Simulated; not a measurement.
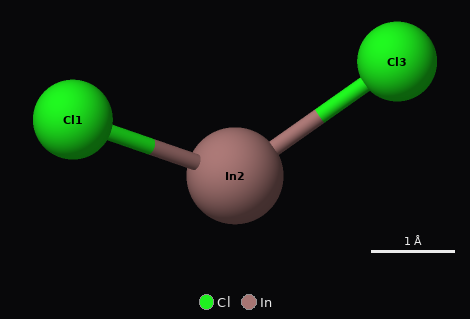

*The input geometry (ball-and-stick view, seen at a tilt; atoms are numbered from 1 in the order of the input). Sticks mark near contacts.*

Run report: InCl₂, single-point calculation

InCl₂, multiplicity 2, computed with r2SCAN/def2-SVP, UKS, core potentials def2-SVP.

The geometry was optimised with B3LYP/def2-SVP.

Input:
```yaml
crystal:
  periodic: [false, false, false]
  atoms:
    - {symbol: Cl, position_ang: [-0.199089, 0.519301, 2.311471]}
    - {symbol: In, position_ang: [0.034130, -0.053510, -0.017244]}
    - {symbol: Cl, position_ang: [-0.795541, 1.459209, -1.699128]}
basis:
  gaussian: {orbitals: def2-SVP}
magnetization: {spin_polarized: true, initial_magnetization: 1}
hamiltonian: {xc: {name: r2SCAN}}
```

Hardware: 1 thread of Intel Xeon (Sapphire Rapids), 32 GiB of memory available, shared host.

Command:
```bash
dft run job.yaml --threads 1 --pin off --max-ram 3480MiB --events-out events.jsonl --progress --plain --runs-dir runs
```

What the program printed:
```
Functional definition: r2SCAN
  name "r2SCAN"
  parameter k0 = 0.174
  parameter k1 = 0.065
  parameter a1 = 4.9479
  exchange = r2scan_x(k0 = k0, k1 = k1, a1 = a1)
  correlation = r2scan_c
706 factors; their error is unknown
mean field evaluation 1: about -30212.5589 eV, gradient 1.5e1 eV
mean field evaluation 2: about -30207.8251 eV, gradient 3.0e1 eV
mean field evaluation 4: about -30213.9580 eV, gradient 8.2e-1 eV
mean field evaluation 8: about -30213.9336 eV, gradient 5.8e-2 eV
mean field evaluation 16: about -30213.9336 eV, gradient 7.8e-5 eV
mean field -30213.93357144 eV, -1110.3415790106 hartree, gradient 2.4e-5 eV, S^2 0.754521; 0 other end points of the search recorded, 0 dependent functions left out
reference -30213.93358741 eV, -1110.3415795976 hartree; 28, 27 occupied and 34, 35 virtual orbitals, 706 factors
Total energy: -30213.93358741 eV, -1110.3415795976 hartree
```

Key numbers:

```json
{"quantity": "outcome", "value": "converged"}
{"quantity": "total energy", "value": "−1110.341580 hartree"}
{"quantity": "basis functions", "value": "62"}
{"quantity": "⟨S²⟩", "value": "0.755"}
{"quantity": "SCF solution under orbital rotations", "value": "stable"}
{"quantity": "wall time", "value": "3.6 s"}
{"quantity": "peak memory", "value": "0.17 GiB"}
```
